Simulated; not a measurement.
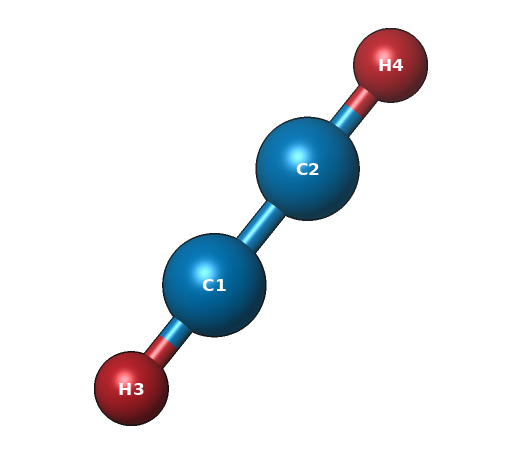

The computed structure is the end point of a PBE0-D4/def2-TZVP optimisation. No frequency run is at hand to confirm it as a minimum.

Estimate the angles C2–C1–H3.

```
   angle  degrees
C2–C1–H3    180.0
```

The PBE0-D4/def2-TZVP relaxation behind this (4 atoms in its input) needed 2.9 s of wall time on 2 threads (processor not recorded). The program was a development build.
